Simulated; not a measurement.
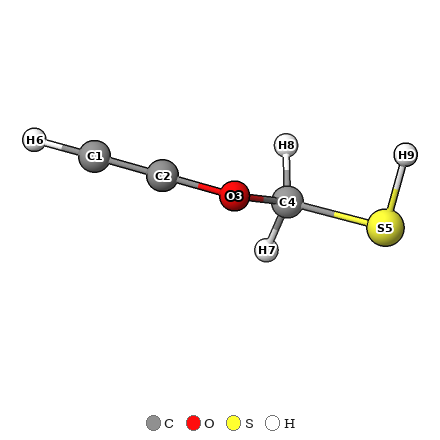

The system is C₃H₄OS (SMILES C#COCS) with the probe H2; the picture shows it without the atoms that are moved over the map. The probe is moved over a plane parallel to the molecule's main plane, 2.66 Å above it. The first coordinate is: x of the probe's H atom; the second: y of the probe's H atom. Nothing is relaxed (molecule and probe rigid, the probe upright with H nearest the plane). The grid has 13 × 7 points. All energies are given in kJ/mol relative to molecule and probe far apart, each relaxed in its own basis (no counterpoise correction). Level of theory: RKS PBE-D4/def2-SVPD.

Range: x of the probe's H atom from −4.68 to 4.68 Å; y of the probe's H atom from −2.34 to 2.34 Å.

Question: What will the energy surface look like?

Answer: The lowest grid point is at x of the probe's H atom = 0.00 Å, y of the probe's H atom = 0.78 Å, −5.57 kJ/mol from molecule and probe far apart, each relaxed in its own basis (no counterpoise correction). The bottom of the well lies between grid points, at about x of the probe's H atom = 0.54 Å, y of the probe's H atom = 1.12 Å, about 0.28 kJ/mol lower on the interpolated surface. There are further wells near x of the probe's H atom = −1.56 Å, y of the probe's H atom = −0.78 Å (0.76 kJ/mol above the lowest at that grid point); x of the probe's H atom = 3.12 Å, y of the probe's H atom = −0.78 Å (0.95 kJ/mol above the lowest at that grid point). The highest grid point, x of the probe's H atom = 0.78 Å, y of the probe's H atom = −0.78 Å, lies 6.44 kJ/mol above the lowest. On the interpolated surface the easiest way out of the lowest well to the well at about x of the probe's H atom = −1.38 Å, y of the probe's H atom = −0.96 Å passes a barrier of about 1.1 kJ/mol, counted from the interpolated bottom of the well. Fitted over the points near the minimum, the curvatures are about 0.009 and 0.039 eV/Å² along the soft and the stiff direction.

| y of the probe's H atom ↓, x of the probe's H atom → | −4.68 | −3.90 | −3.12 | −2.34 | −1.56 | −0.78 | 0.00 | 0.78 | 1.56 | 2.34 | 3.12 | 3.90 | 4.68 |
| --- | --- | --- | --- | --- | --- | --- | --- | --- | --- | --- | --- | --- | --- |
| 2.34 | −1.02 | −1.64 | −2.29 | −2.79 | −3.13 | −3.46 | −3.92 | −4.15 | −3.97 | −3.58 | −3.11 | −2.52 | −1.79 |
| 1.56 | −1.42 | −2.31 | −3.29 | −4.01 | −4.36 | −4.69 | −5.34 | −5.51 | −5.22 | −4.67 | −3.98 | −3.27 | −2.45 |
| 0.78 | −1.68 | −2.69 | −3.78 | −4.49 | −4.69 | −4.92 | −5.57 | −5.55 | −5.34 | −4.87 | −4.17 | −3.63 | −2.87 |
| 0.00 | −1.71 | −2.57 | −3.56 | −4.33 | −4.62 | −4.71 | −4.12 | −2.79 | −3.27 | −4.27 | −4.19 | −3.85 | −3.05 |
| −0.78 | −1.59 | −2.36 | −3.34 | −4.30 | −4.82 | −4.49 | −2.13 | 0.87 | −0.70 | −3.92 | −4.63 | −4.03 | −3.00 |
| −1.56 | −1.36 | −2.12 | −3.10 | −4.01 | −4.60 | −4.44 | −2.46 | −0.34 | −1.53 | −4.02 | −4.43 | −3.60 | −2.54 |
| −2.34 | −1.00 | −1.63 | −2.38 | −3.03 | −3.53 | −3.89 | −3.68 | −3.13 | −3.36 | −3.76 | −3.38 | −2.59 | −1.78 |

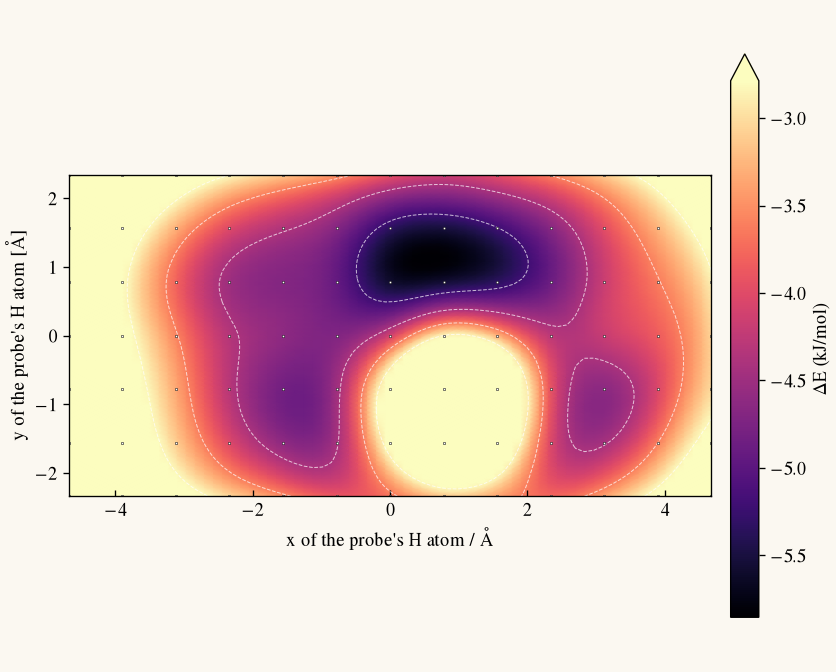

The picture shows a smooth colour map with a few white contour lines, dots at the grid points, one colour for all values above the top of the scale. Between grid points the surface is interpolated.

The whole map (91 points run) took 13 min on 1 thread of Arm Neoverse V1, on a shared host.
